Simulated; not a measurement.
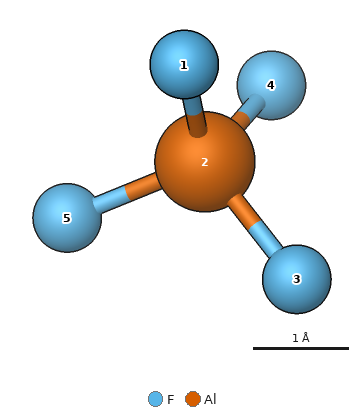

The input geometry (ball-and-stick view, seen at a tilt; atoms are numbered from 1 in the order of the input). Sticks mark near contacts. Bond lengths as drawn: Al–F 1.64 Å.

## Geometry relaxation of AlF$_{4}$

System: AlF$_{4}$, multiplicity 2.
Method: HF/STO-3G, UHF.

The geometry was optimised with HF/STO-3G. Figures and captions count atoms from 1; the log counts them from 0 in places.

## Output
```
The last accepted step is kept in runs//last_step.txt (removed where the run ends without a failure and the disk answers)
Functional definition: HF
  name "HF"
  exchange = exact_x
  correlation = 0
413 factors; integrals over basis functions are off by at most 1.1e-5 eV
mean field evaluation 1: about -17171.9561 eV, gradient 1.7e1 eV
mean field evaluation 2: about -17171.9949 eV, gradient 1.7e1 eV
mean field evaluation 4: about -17174.3580 eV, gradient 2.2e0 eV
mean field evaluation 8: about -17174.9694 eV, gradient 3.3e0 eV
mean field evaluation 16: about -17175.9322 eV, gradient 4.9e-3 eV
mean field evaluation 32: about -17174.6624 eV, gradient 3.0e0 eV
mean field evaluation 64: about -17175.9308 eV, gradient 9.1e-3 eV
mean field evaluation 96: about -17175.8548 eV, gradient 5.7e-1 eV
mean field evaluation 128: about -17174.2320 eV, gradient 4.0e0 eV
mean field evaluation 160: about -17174.4836 eV, gradient 2.0e0 eV
mean field evaluation 192: about -17173.6901 eV, gradient 2.1e-1 eV
mean field evaluation 224: about -17175.7476 eV, gradient 4.2e0 eV
mean field evaluation 256: about -17175.9309 eV, gradient 1.8e-4 eV
mean field evaluation 288: about -17175.9280 eV, gradient 3.2e-1 eV
mean field evaluation 320: about -17175.8068 eV, gradient 6.8e-1 eV
mean field evaluation 352: about -17170.5121 eV, gradient 2.0e1 eV
mean field evaluation 384: about -17174.5669 eV, gradient 1.2e0 eV
mean field -17175.93089464 eV, -631.2038181139 hartree, gradient 2.5e-6 eV, S^2 0.751473; 8 other end points of the search recorded, 0 dependent functions left out
the calculation of the forces begins
reference -17175.93089464 eV, -631.2038181139 hartree; 25, 24 occupied and 4, 5 virtual orbitals, 413 factors
WARN: the results are in doubt because the forces break the atoms' symmetry
relax step   1: F+E_penalty+E_count = -17175.93089464 eV  Δ(F+E_penalty+E_count) = +0.000e0 eV  max|allowed force component| = 8.663e0 eV/Å  Δτ_max = 0.0000 Å  (864 SCF iters, accepted)
these checks for a lower state are left out or cut short: starts, cluster_reference, orbital_swaps, neighbouring_geometries, increment
413 factors; integrals over basis functions are off by at most 1.1e-5 eV
mean field -17176.64334984 eV, -631.2300003597 hartree, gradient 1.3e-9 eV, S^2 0.750889; 0 other end points of the search recorded, 0 dependent functions left out
[... from here on the field's lines of each further geometry are left out, up to the last ...]
relax step   2: F+E_penalty+E_count = -17176.64334984 eV  Δ(F+E_penalty+E_count) = -7.125e-1 eV  max|allowed force component| = 5.672e0 eV/Å  Δτ_max = 0.0808 Å  (85 SCF iters, accepted)
relax step   3: F+E_penalty+E_count = -17177.35958323 eV  Δ(F+E_penalty+E_count) = -7.162e-1 eV  max|allowed force component| = 1.259e0 eV/Å  Δτ_max = 0.1953 Å  (81 SCF iters, accepted)
relax step   4: F+E_penalty+E_count = -17177.43185084 eV  Δ(F+E_penalty+E_count) = -7.227e-2 eV  max|allowed force component| = 3.158e-1 eV/Å  Δτ_max = 0.0614 Å  (77 SCF iters, accepted)
relax step   5: F+E_penalty+E_count = -17177.43958886 eV  Δ(F+E_penalty+E_count) = -7.738e-3 eV  max|allowed force component| = 1.977e-1 eV/Å  Δτ_max = 0.0422 Å  (72 SCF iters, accepted)
relax step   6: F+E_penalty+E_count = -17177.43111415 eV  Δ(F+E_penalty+E_count) = +8.475e-3 eV  max|allowed force component| = 7.749e-1 eV/Å  Δτ_max = 0.0221 Å  (75 SCF iters, rejected (line search))
relax step   7: F+E_penalty+E_count = -17177.44139518 eV  Δ(F+E_penalty+E_count) = -1.806e-3 eV  max|allowed force component| = 9.106e-2 eV/Å  Δτ_max = 0.0109 Å  (79 SCF iters, accepted)
relax step   8: F+E_penalty+E_count = -17177.44133308 eV  Δ(F+E_penalty+E_count) = +6.211e-5 eV  max|allowed force component| = 1.009e-1 eV/Å  Δτ_max = 0.0065 Å  (75 SCF iters, rejected (line search))
relax step   9: F+E_penalty+E_count = -17177.44163026 eV  Δ(F+E_penalty+E_count) = -2.351e-4 eV  max|allowed force component| = 2.393e-2 eV/Å  Δτ_max = 0.0032 Å  (76 SCF iters, accepted)
relax step  10: F+E_penalty+E_count = -17177.44160568 eV  Δ(F+E_penalty+E_count) = +2.458e-5 eV  max|allowed force component| = 1.734e-2 eV/Å  Δτ_max = 0.0062 Å  (77 SCF iters, rejected (line search))
the calculation of the forces begins
reference -17177.44166604 eV, -631.2593379389 hartree; 25, 24 occupied and 4, 5 virtual orbitals, 413 factors
relax step  11: F+E_penalty+E_count = -17177.44166604 eV  Δ(F+E_penalty+E_count) = -3.578e-5 eV  max|allowed force component| = 3.610e-3 eV/Å  Δτ_max = 0.0016 Å  (77 SCF iters, accepted)
413 factors; integrals over basis functions are off by at most 1.1e-5 eV
mean field evaluation 512: about -17177.4383 eV, gradient 6.7e-3 eV
mean field evaluation 544: about -17173.8396 eV, gradient 2.0e1 eV
```

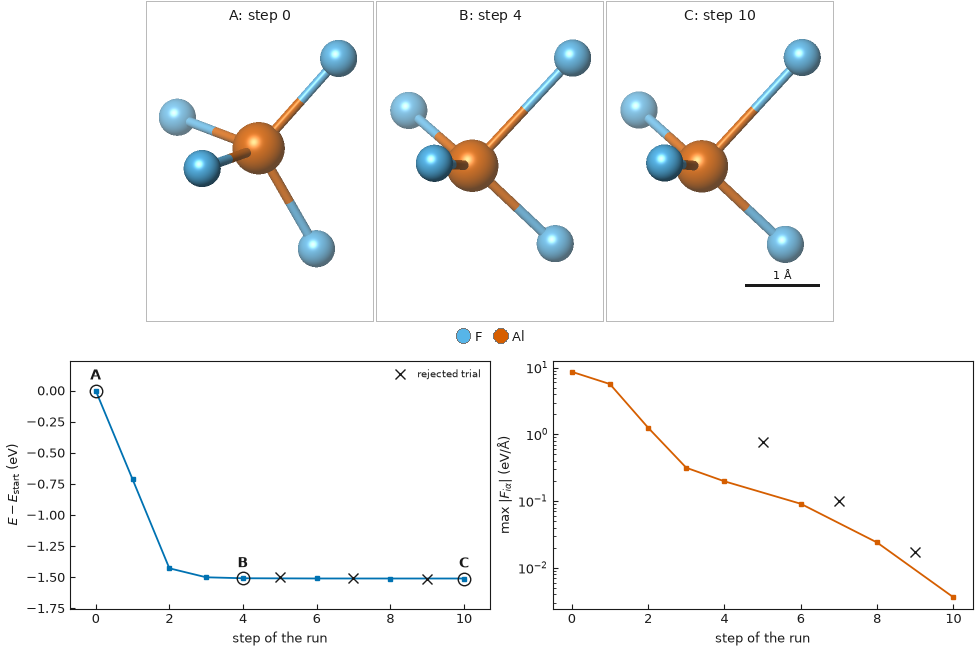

Frames of the relaxation (ball-and-stick view, seen at a tilt) above the curves, on which the letters mark them (the first geometry is step 0 here and step 1 in the log).

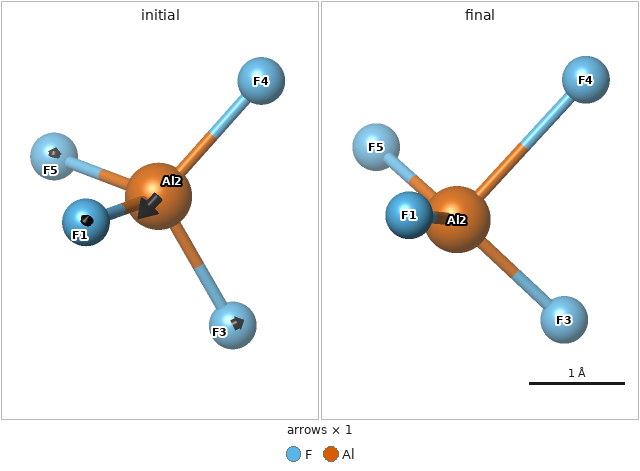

Before (left) and after (right) the relaxation, at one scale (ball-and-stick view, seen at a tilt). The black arrows give the displacements, at true length. The atom that moves furthest after the best rigid fit is Al2 (0.33 Å). Largest moves by element: Al 0.33 Å, F 0.13 Å. Among the contacts that change: Al2–F4 1.637 → 2.014 Å, Al2–F3 1.637 → 1.605 Å. Among the angles that change: F3–Al2–F4 109.5° → 92.1°, F1–Al2–F4 109.5° → 95.0°, F1–Al2–F3 109.5° → 119.8°. Over 10 geometry steps the energy falls by 1.511 eV. The largest force component goes from 8.7 to 0.0036 eV/Å. The line search rejected the trial steps at points 5, 7, 9 (counted from 0) and went back. (Atoms are counted from 1 in the order of the input.)

```
mean field -17177.44166604 eV, -631.2593379389 hartree, gradient 7.2e-6 eV, S^2 0.750517; 4 other end points of the search recorded, 0 dependent functions left out
the calculation of the forces begins
reference -17177.44166604 eV, -631.2593379389 hartree; 25, 24 occupied and 4, 5 virtual orbitals, 413 factors
Total energy: -17177.44166604 eV, -631.2593379389 hartree
Atom 0 at    -0.089217    -0.388536     1.618262 Å, force    -0.001646    -0.000262     0.000229 eV/Å
Atom 1 at    -0.001737     0.289924     0.167766 Å, force     0.003615    -0.001948     0.001627 eV/Å
Atom 2 at    -1.343304     0.775698    -0.566460 Å, force    -0.002065     0.001407    -0.000746 eV/Å
Atom 3 at     0.008718    -1.453153    -0.840774 Å, force     0.000438     0.000071     0.000370 eV/Å
Atom 4 at     1.425441     0.776067    -0.378793 Å, force    -0.000342     0.000731    -0.001480 eV/Å
Dipole moment:     0.002779    -0.325455    -0.187680 e Å
```

## Trajectory as extended XYZ (Å, eV, eV/Å), 11 frames, from step=1 to step=11
```
5
Properties=species:S:1:pos:R:3:forces:R:3 step=1 energy=-17175.93090
F    -0.0984   -0.2850    1.6094    0.0647  -0.8080  -1.1798
Al    0.0000    0.0000    0.0000    0.0246   8.6635   5.0706
F    -1.3021    0.8685   -0.4811    0.3988  -1.2624  -0.4337
F     0.0335   -1.4251   -0.8056    0.0473  -5.3237  -3.0686
F     1.3669    0.8416   -0.3227   -0.5354  -1.2694  -0.3886
5
Properties=species:S:1:pos:R:3:forces:R:3 step=2 energy=-17176.64335
F    -0.0979   -0.3186    1.6183    0.0635  -0.5108  -0.9021
Al    0.0008    0.0695    0.0412   -0.0780   5.6725   3.2487
F    -1.3218    0.8476   -0.5082    0.4591  -0.9687  -0.2167
F     0.0291   -1.4237   -0.8081    0.0086  -3.2848  -1.9090
F     1.3897    0.8252   -0.3431   -0.4532  -0.9081  -0.2209
5
Properties=species:S:1:pos:R:3:forces:R:3 step=3 energy=-17177.35958
F    -0.0938   -0.3976    1.6199    0.0403   0.1035  -0.3591
Al    0.0000    0.2385    0.1391    0.0605   1.2594   0.7803
F    -1.3466    0.7734   -0.5703    0.2203  -0.1457   0.0821
F     0.0112   -1.3877   -0.8007   -0.0049  -1.0465  -0.6140
F     1.4290    0.7734   -0.3880   -0.3162  -0.1706   0.1108
5
Properties=species:S:1:pos:R:3:forces:R:3 step=4 energy=-17177.43185
F    -0.0886   -0.3990    1.6126    0.0001   0.0142   0.1332
Al    0.0006    0.2913    0.1704   -0.0119   0.1023   0.0506
F    -1.3398    0.7546   -0.5761   -0.0990   0.1092  -0.0115
F     0.0017   -1.4126   -0.8224    0.0120  -0.3158  -0.1751
F     1.4260    0.7656   -0.3845    0.0989   0.0902   0.0028
5
Properties=species:S:1:pos:R:3:forces:R:3 step=5 energy=-17177.43959
F    -0.0878   -0.3812    1.6183   -0.0076  -0.0892   0.1262
Al    0.0006    0.2817    0.1647    0.0530   0.0590   0.0746
F    -1.3364    0.7681   -0.5657   -0.1978   0.0652  -0.1119
F     0.0009   -1.4487   -0.8441    0.0142  -0.0578  -0.0229
F     1.4227    0.7801   -0.3732    0.1381   0.0228  -0.0659
5
Properties=species:S:1:pos:R:3:forces:R:3 step=6 energy=-17177.43111 accepted=F
F    -0.0959   -0.3806    1.6320    0.0779  -0.0666   0.0647
Al    0.0190    0.2776    0.1763   -0.7749   0.3194  -0.3985
F    -1.3369    0.7528   -0.5749    0.5324  -0.1626   0.3086
F    -0.0164   -1.4425   -0.8536    0.0499  -0.0513   0.0078
F     1.4300    0.7927   -0.3798    0.1147  -0.0389   0.0173
5
Properties=species:S:1:pos:R:3:forces:R:3 step=7 energy=-17177.44140
F    -0.0903   -0.3871    1.6170   -0.0012  -0.0330   0.0571
Al   -0.0017    0.2888    0.1672    0.0324  -0.0127   0.0172
F    -1.3410    0.7764   -0.5643   -0.0911   0.0277  -0.0529
F     0.0094   -1.4548   -0.8412   -0.0001   0.0039   0.0022
F     1.4234    0.7767   -0.3787    0.0600   0.0141  -0.0236
5
Properties=species:S:1:pos:R:3:forces:R:3 step=8 energy=-17177.44133 accepted=F
F    -0.0905   -0.3875    1.6215    0.0144   0.0055  -0.0283
Al    0.0016    0.2876    0.1689   -0.1009   0.0549  -0.0443
F    -1.3426    0.7718   -0.5681    0.0966  -0.0308   0.0553
F     0.0043   -1.4513   -0.8430    0.0090  -0.0094   0.0014
F     1.4270    0.7793   -0.3793   -0.0191  -0.0202   0.0159
5
Properties=species:S:1:pos:R:3:forces:R:3 step=9 energy=-17177.44163
F    -0.0887   -0.3883    1.6172   -0.0069  -0.0128   0.0239
Al   -0.0024    0.2894    0.1670   -0.0037   0.0068   0.0011
F    -1.3437    0.7771   -0.5659   -0.0096   0.0003  -0.0071
F     0.0100   -1.4535   -0.8400   -0.0020  -0.0038  -0.0037
F     1.4247    0.7753   -0.3782    0.0221   0.0095  -0.0143
5
Properties=species:S:1:pos:R:3:forces:R:3 step=10 energy=-17177.44161 accepted=F
F    -0.0891   -0.3869    1.6199    0.0029  -0.0076   0.0048
Al    0.0000    0.2890    0.1685   -0.0173   0.0071  -0.0090
F    -1.3418    0.7719   -0.5675   -0.0015   0.0055   0.0021
F     0.0048   -1.4521   -0.8431    0.0075  -0.0016   0.0047
F     1.4260    0.7781   -0.3778    0.0085  -0.0034  -0.0026
5
Properties=species:S:1:pos:R:3:forces:R:3 step=11 energy=-17177.44167
F    -0.0892   -0.3885    1.6183   -0.0016  -0.0003   0.0002
Al   -0.0017    0.2899    0.1678    0.0036  -0.0019   0.0016
F    -1.3433    0.7757   -0.5665   -0.0021   0.0014  -0.0007
F     0.0087   -1.4532   -0.8408    0.0004   0.0001   0.0004
F     1.4254    0.7761   -0.3788   -0.0003   0.0007  -0.0015
```

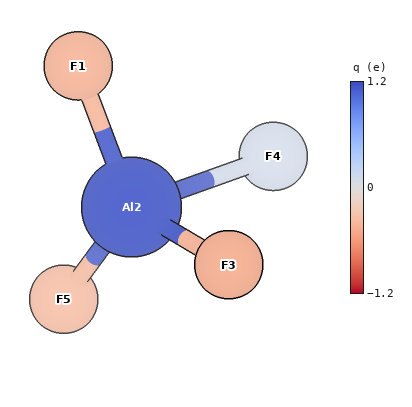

Mulliken charges, as the colour of each atom (ball-and-stick view, seen at a tilt; atoms are numbered from 1 in the order of the input; Mulliken charges depend strongly on the basis). By element: F −0.42 to +0.11 and Al +1.14 e.

This output came from the following input.

## Input file
```yaml
crystal:
  periodic: [false, false, false]
  atoms:
    - symbol: F
      position_ang: [-0.098406, -0.285045, 1.609377]
    - symbol: Al
      position_ang: [-0.000020, 0.000000, -0.000000]
    - symbol: F
      position_ang: [-1.302067, 0.868488, -0.481069]
    - symbol: F
      position_ang: [0.033455, -1.425074, -0.805648]
    - symbol: F
      position_ang: [1.366938, 0.841631, -0.322659]
basis:
  gaussian:
    orbitals: STO-3G
magnetization:
  spin_polarized: true
  initial_magnetization: 1
hamiltonian:
  xc: hf
relax: {}
```

Launch command:
```bash
dft run molecule.yaml --threads 1 --pin off --max-ram 3480MiB --events-out events.jsonl --progress --plain --runs-dir runs
```

## Summary

| quantity | value |
| --- | --- |
| outcome | converged |
| total energy | −631.259338 hartree |
| basis functions | 29 |
| largest force | 0.004 eV/Å |
| ⟨S²⟩ | 0.751 |
| SCF solution under orbital rotations | stable |
| dipole moment | 1.80 D |
| hardware | 1 thread of Intel Xeon @ 2.90GHz (Ice Lake), 16 GiB of memory available, shared host |
| wall time | 10 s |
| peak memory | 0.13 GiB |
